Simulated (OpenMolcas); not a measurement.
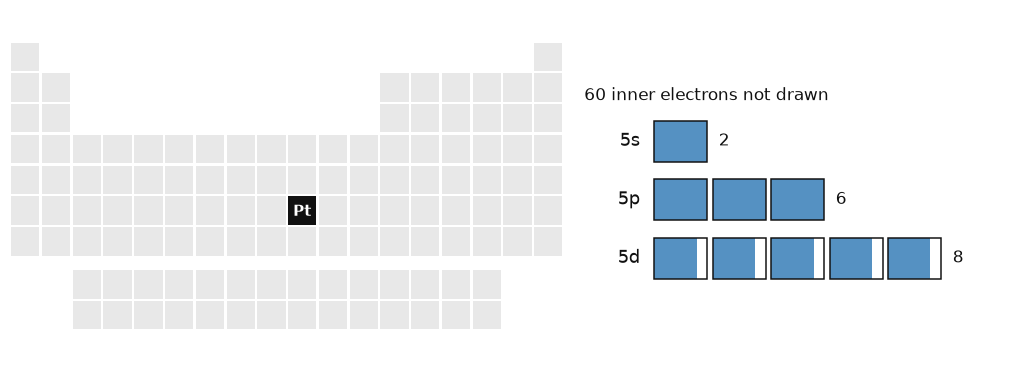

Fig. 1: Left, the place of platinum in the periodic table; right, the outer shells of the leading configuration of the lowest level: a box for each of the 2l + 1 orbitals, shaded by the share of the shell that is filled, with the electron count at the right.

## Multiconfigurational calculation, with input and output: Pt²⁺ complex

Pt²⁺ with 6 ligands (F; octahedron, 1.938 Å), embedded in K2NaGaF6 by model potentials and point charges, whose field is part of the energies. Computed at this level: state-averaged SS-CASPT2, IPEA shift 0.25, imaginary shift 0.1 hartree, closed shells 5s 5p of the metal and the valence shells of the ligands correlated, active space 8 electrons in the shell 5d, basis ANO-RCC-VTZP on the metal and ANO-RCC-VDZP on the ligands, DKH2 scalar Hamiltonian, spin-orbit coupling by RASSI with atomic mean-field integrals (OpenMolcas).

**Key numbers**

| quantity | value |
| --- | --- |
| outcome | converged |
| energy of the lowest spin-free term | −18995.91235 hartree |
| energy of the lowest spin-orbit level | −18995.91977 hartree |
| CASPT2 correlation energy | −1.7929 hartree |
| largest spread among components of a term | 153.7 cm⁻¹ |
| lowest reference weight | 0.711 |
| hardware | 1 thread of Arm Neoverse V2, 24 GiB of memory available, shared host |
| wall time | 2.4 min |
| peak memory | 0.59 GiB |

**Notes**

The components of ¹T2, which symmetry makes degenerate, are split by 154 cm⁻¹ in CASPT2, and those of 2 more by over 50 cm⁻¹. This is an artefact; the levels of such states rest on averages and are uncertain by about as much. Caveats: the geometry is set by hand, with no relaxation.

**Input file**
```
&GATEWAY
Basis set
Pt.ANO-RCC-VTZP.
Pt1 0.0 0.0 0.0 Angstrom
End of basis
Basis set
F.ANO-RCC-VDZP.
L1 1.938000 0.000000 0.000000 Angstrom
L2 0.000000 1.938000 0.000000 Angstrom
L3 0.000000 0.000000 1.938000 Angstrom
End of basis
Basis set
Na.EMB-AIMP.Barandiaran.6s3p.1s1p.ECP.K2NaGaF6.
PseudoCharge
* 3 symmetry-unique lattice sites within 7.6 angstrom
End of basis
Basis set
K.EMB-AIMP.Barandiaran.0s.0s.ECP.K2NaGaF6.
PseudoCharge
* 16 symmetry-unique lattice sites within 7.6 angstrom
End of basis
Basis set
Na.EMB-AIMP.Barandiaran.0s.0s.ECP.K2NaGaF6.
PseudoCharge
* 4 symmetry-unique lattice sites within 7.6 angstrom
End of basis
Basis set
F.EMB-AIMP.Barandiaran.0s.0s.ECP.K2NaGaF6.
PseudoCharge
* 39 symmetry-unique lattice sites within 7.6 angstrom
End of basis
Basis set
Ga.EMB-AIMP.Barandiaran.0s.0s.ECP.K2NaGaF6.
PseudoCharge
* 6 symmetry-unique lattice sites within 7.6 angstrom
End of basis
Symmetry
XYZ
AngMom=0.0 0.0 0.0
AMFI
RICD
XField
1521 Angstrom 0
* Evjen-weighted lattice charges
&SEWARD
&RASSCF
FileOrb=start.orb
Symmetry=1
Spin=3
nActEl=8 0 0
Inactive=30 34
Ras2=5 0
CIRoot=10 10 1
SDav=10
CIMx=300
Iter=150 100
PrWF=0.3
OrbListing=Nothing
MaxOrb=0
LevShft=1.0
>>> COPY $Project.JobIph JOB001
&RASSCF
FileOrb=start.orb
Symmetry=1
Spin=1
nActEl=8 0 0
Inactive=30 34
Ras2=5 0
CIRoot=15 15 1
SDav=15
CIMx=300
Iter=150 100
PrWF=0.3
OrbListing=Nothing
MaxOrb=0
LevShft=1.0
>>> COPY $Project.JobIph JOB002
&RASSI
NrOfJobIphs=2 10 15
1 2 3 4 5 6 7 8 9 10
1 2 3 4 5 6 7 8 9 10 11 12 13 14 15
IphNames
JOB001
JOB002
EJob
SpinOrbit
DIPRint=1.0
SOCoupling=1000.0
Subsets=2
Property=9
'ANGMOM' 1 'ANGMOM' 2 'ANGMOM' 3 'MLTPL  1' 1 'MLTPL  1' 2 'MLTPL  1' 3
'AMFI' 1 'AMFI' 2 'AMFI' 3
SOProperty=3
'ANGMOM' 1 'ANGMOM' 2 'ANGMOM' 3
>>> COPY JOB001 $Project.JobIph
&CASPT2
Multistate=10 1 2 3 4 5 6 7 8 9 10
NoMult
Frozen=17 19
IPEA=0.25
Imaginary=0.1
MaxIter=60
WThr=0.0 0.3 0.05
PrWF=0.5
NoMix
>>> COPY JOB002 $Project.JobIph
&CASPT2
Multistate=15 1 2 3 4 5 6 7 8 9 10 11 12 13 14 15
NoMult
Frozen=17 19
IPEA=0.25
Imaginary=0.1
MaxIter=60
WThr=0.0 0.3 0.05
PrWF=0.5
NoMix
```

The file start.orb holds starting orbitals from an earlier step. A driver script formed the levels outside the program, from RASSI's spin-orbit matrix and the CASPT2 energies (for multi-state variants, the effective Hamiltonian), averaged over the components of each term or state. The log and the time are those of the CASPT2 step.

Launched with:
```bash
OMP_NUM_THREADS=1 MOLCAS_MEM=2457 MOLCAS_PROJECT=a pymolcas a.inp > a.log  # once for each step of the input, in one work folder
```

**Log (extracts)**
```
--- CASPT2 ---
Orbital specifications:
      -----------------------

      Symmetry species                           1   2
                                                ag  au
      Frozen orbitals                           17  19
      Inactive orbitals                         13  15
      Active orbitals                            5   0
      Secondary orbitals                        61  62
      Deleted orbitals                           0   0
      Number of basis functions                 96  96
Type of calculation                        SS-CASPT2
      Fock operator                              state-specific
      IPEA shift                                 0.25
      Real shift                                 0.00
      Imaginary shift                            0.10
      The input orbitals will be transformed to quasi-canonical
Reference energy:      -18994.1194989765
      E2 (Non-variational):      -1.7917990708
      Shift correction:          -0.0010517527
      E2 (Variational):          -1.7928508235
      Total energy:          -18995.9123498000
      Residual norm:              0.0000003589
      Reference weight:           0.71759
      Contributions to the CASPT2 correlation energy
      Active & Virtual Only:         -0.1734702608
      One Inactive Excited:          -0.3300638923
      Two Inactive Excited:          -1.2882649177
Reference energy:      -18993.9886662522
      E2 (Non-variational):      -1.7826700423
      Shift correction:          -0.0010470802
      E2 (Variational):          -1.7837171225
      Total energy:          -18995.7723833747
      Residual norm:              0.0000006589
      Reference weight:           0.71892
      Contributions to the CASPT2 correlation energy
      Active & Virtual Only:         -0.1695228564
      One Inactive Excited:          -0.3337482326
      Two Inactive Excited:          -1.2793989534
::    CASPT2 Root  1     Total energy: -18995.91234980
::    CASPT2 Root  2     Total energy: -18995.77238337
::    CASPT2 Root  3     Total energy: -18995.77194600
::    CASPT2 Root  4     Total energy: -18995.77201256
::    CASPT2 Root  5     Total energy: -18995.74566395
::    CASPT2 Root  6     Total energy: -18995.74570505
::    CASPT2 Root  7     Total energy: -18995.74508909
::    CASPT2 Root  8     Total energy: -18995.62374906
::    CASPT2 Root  9     Total energy: -18995.62376379
::    CASPT2 Root 10     Total energy: -18995.62388066
--- CASPT2 ---
Orbital specifications:
      -----------------------

      Symmetry species                           1   2
                                                ag  au
      Frozen orbitals                           17  19
      Inactive orbitals                         13  15
      Active orbitals                            5   0
      Secondary orbitals                        61  62
      Deleted orbitals                           0   0
      Number of basis functions                 96  96
Type of calculation                        SS-CASPT2
      Fock operator                              state-specific
      IPEA shift                                 0.25
      Real shift                                 0.00
      Imaginary shift                            0.10
      The input orbitals will be transformed to quasi-canonical
Reference energy:      -18994.0628527727
      E2 (Non-variational):      -1.8120819574
      Shift correction:          -0.0011549996
      E2 (Variational):          -1.8132369570
      Total energy:          -18995.8760897297
      Residual norm:              0.0000006708
      Reference weight:           0.71219
      Contributions to the CASPT2 correlation energy
      Active & Virtual Only:         -0.1788171439
      One Inactive Excited:          -0.3427695471
      Two Inactive Excited:          -1.2904952664
Reference energy:      -18994.0628527711
      E2 (Non-variational):      -1.8120798546
      Shift correction:          -0.0011550236
      E2 (Variational):          -1.8132348782
      Total energy:          -18995.8760876493
      Residual norm:              0.0000006706
      Reference weight:           0.71219
      Contributions to the CASPT2 correlation energy
      Active & Virtual Only:         -0.1788158834
      One Inactive Excited:          -0.3427687046
      Two Inactive Excited:          -1.2904952666
::    CASPT2 Root  1     Total energy: -18995.87608973
::    CASPT2 Root  2     Total energy: -18995.87608765
::    CASPT2 Root  3     Total energy: -18995.83649093
::    CASPT2 Root  4     Total energy: -18995.73429956
::    CASPT2 Root  5     Total energy: -18995.73429949
::    CASPT2 Root  6     Total energy: -18995.73359927
::    CASPT2 Root  7     Total energy: -18995.72247130
::    CASPT2 Root  8     Total energy: -18995.72259556
::    CASPT2 Root  9     Total energy: -18995.72243107
::    CASPT2 Root 10     Total energy: -18995.58789675
::    CASPT2 Root 11     Total energy: -18995.58778297
::    CASPT2 Root 12     Total energy: -18995.58722916
::    CASPT2 Root 13     Total energy: -18995.58721958
::    CASPT2 Root 14     Total energy: -18995.58722063
::    CASPT2 Root 15     Total energy: -18995.52535680
```

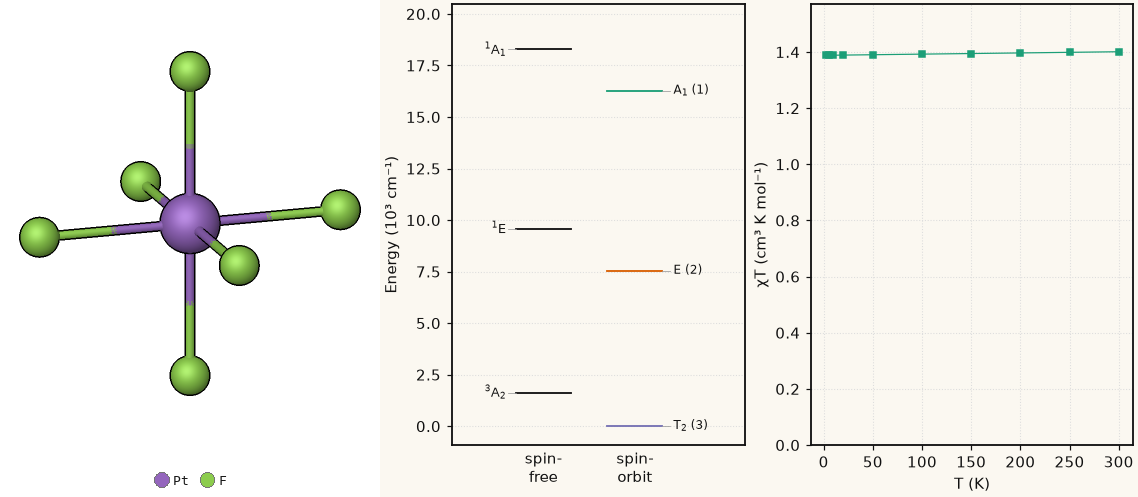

Fig. 2: Pt²⁺ (5d⁸) as a dopant in K₂NaGaF₆, a cluster with its 6 nearest F⁻ at 1.938 Å (octahedron) embedded in model potentials and point charges; the geometry was set, not optimised, and its levels and susceptibility. Labels give the representation in O, Td, D4 or D3 as the site allows (double group for half-integer spin) where it could be assigned and, in brackets, the degeneracy; spin-free states, where drawn, share the zero of the spin-orbit levels. Powder susceptibility by Van Vleck's formula. The ground level is T₂, 3-fold degenerate, 99 % from states of spin multiplicity 3. The next level lies at 7,530 cm⁻¹ (E). The lowest spin-free state is ³A₂. χT is 1.39 cm³ K mol⁻¹ at 2 K and 1.40 at 300 K, an effective moment of 3.35 μB.
